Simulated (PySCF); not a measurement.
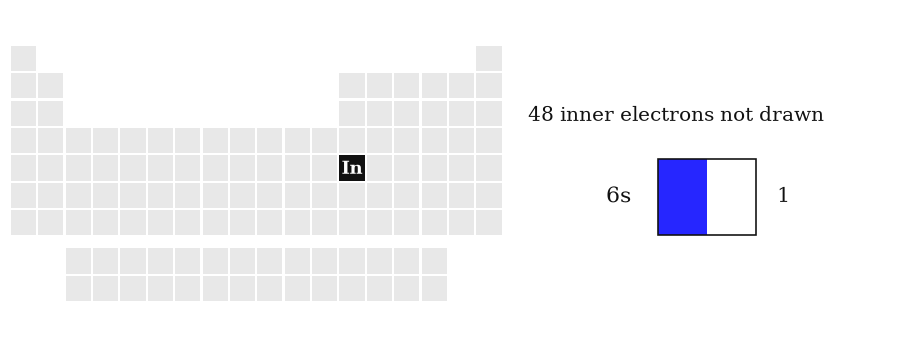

Figure 1. Left, the place of indium in the periodic table; right, the outer shells of the nominal configuration: a box for each of the 2l + 1 orbitals, shaded by the share of the shell that is filled, with the electron count at the right.

Atomic calculation, with input and output: In

- system: In, configuration 1s2 2s2 2p6 3s2 3p6 3d10 4s2 4p6 4d10 5s2 6s1, multiplicity 2.
- method: unrestricted PW91, aug-cc-pwCVTZ-DK3, spin-free X2C-1e, Gaussian nucleus (PySCF)

**Key numbers**

| quantity | value |
| --- | --- |
| outcome | converged |
| total energy | −5881.1133 hartree |
| ⟨S²⟩ | 0.750 |
| SCF iterations | 7 |
| hardware | 1 CPU thread, shared host |
| CPU time | 2.7 s (integrals apart) |

**Notes**

The driver held the occupations shell by shell, and empty p levels lie below the filled 6s. This is not the ground configuration of the species.

**Input**
```python
from pyscf import gto, scf, dft, mp, cc
import basis_set_exchange as bse
mol = gto.M(atom="In 0 0 0", charge=0, spin=1, symmetry="D2h",
            basis=gto.basis.parse(bse.get_basis("aug-cc-pwCVTZ-DK3", elements=["In"], fmt="nwchem")),
            nucmod="G")
mf = dft.UKS(mol, xc="PW91,PW91").sfx2c1e()
mf.irrep_nelec = {'Ag': (10, 9), 'B1g': (2, 2), 'B2g': (2, 2), 'B3g': (2, 2), 'B1u': (3, 3), 'B2u': (3, 3), 'B3u': (3, 3)}
mf.kernel()
```

The script is an equivalent of what the driver set up; the driver started from orbitals of its own, so the log can be shorter than this script's would be, and it computed the properties (radii, ⟨L²⟩, response) afterwards. It held the occupations shell by shell, which the script's counts by irreducible representation don't always enforce.

**Output (extracts)**
```
damping factor = 0
level_shift factor = 0
DIIS = <class 'pyscf.scf.diis.CDIIS'>
diis_start_cycle = 1
diis_space = 10
diis_damp = 0
SCF conv_tol = 1e-09
SCF conv_tol_grad = None
number electrons alpha = 25  beta = 24
XC functionals = PW91,PW91
    J. P. Perdew. In P. Ziesche and H. Eschrig, editors, Proceedings of the 75. WE-Heraeus-Seminar and 21st Annual International Symposium on Electronic Structure of Solids, 11. Berlin, 1991. Akademie Verlag.
    J. P. Perdew, J. A. Chevary, S. H. Vosko, K. A. Jackson, M. R. Pederson, D. J. Singh, and C. Fiolhais.,  Phys. Rev. B 46, 6671 (1992)
    J. P. Perdew, J. A. Chevary, S. H. Vosko, K. A. Jackson, M. R. Pederson, D. J. Singh, and C. Fiolhais.,  Phys. Rev. B 48, 4978 (1993)
    J. P. Perdew. In P. Ziesche and H. Eschrig, editors, Proceedings of the 75. WE-Heraeus-Seminar and 21st Annual International Symposium on Electronic Structure of Solids, 11. Berlin, 1991. Akademie Verlag.
    J. P. Perdew, J. A. Chevary, S. H. Vosko, K. A. Jackson, M. R. Pederson, D. J. Singh, and C. Fiolhais.,  Phys. Rev. B 46, 6671 (1992)
    J. P. Perdew, J. A. Chevary, S. H. Vosko, K. A. Jackson, M. R. Pederson, D. J. Singh, and C. Fiolhais.,  Phys. Rev. B 48, 4978 (1993)
cycle= 1 E= -5881.11307460426  delta_E= -0.0223  |g|= 0.0618  |ddm|= 1.13
cycle= 2 E= -5881.11303410906  delta_E= 4.05e-05  |g|= 0.0491  |ddm|= 0.31
cycle= 3 E= -5881.11328812956  delta_E= -0.000254  |g|= 0.0129  |ddm|= 0.0572
cycle= 4 E= -5881.11331433018  delta_E= -2.62e-05  |g|= 0.000555  |ddm|= 0.0394
cycle= 5 E= -5881.11331447065  delta_E= -1.4e-07  |g|= 6.3e-05  |ddm|= 0.0199
cycle= 6 E= -5881.11331448244  delta_E= -1.18e-08  |g|= 7.03e-06  |ddm|= 0.00954
cycle= 7 E= -5881.11331448256  delta_E= -1.24e-10  |g|= 5.46e-07  |ddm|= 0.000972
converged SCF energy = -5881.11331448256  <S^2> = 0.75004152  2S+1 = 2.0000415
```

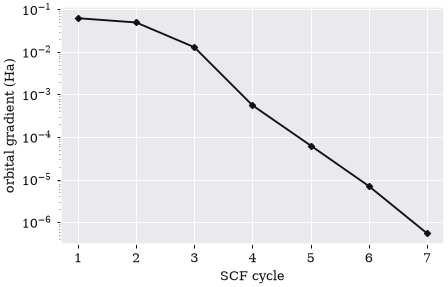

Figure 2. Convergence: orbital gradient against the SCF cycle. The residual falls at every step. It goes from 0.062 to 5.5×10⁻⁷ in 7 steps.

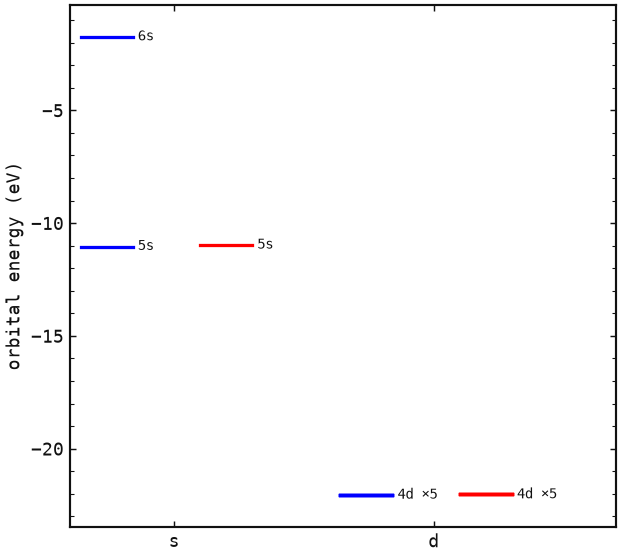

Figure 3. Orbital energies of the mean field, from the top down to −22.0 eV, by angular momentum, α spin at the left of each column and β at the right; ×n counts the orbitals under one label. Empty levels that the record names by l alone aren't drawn. The highest filled orbital is 6s α at −1.75 eV, the lowest empty one p α at −4.69 eV.
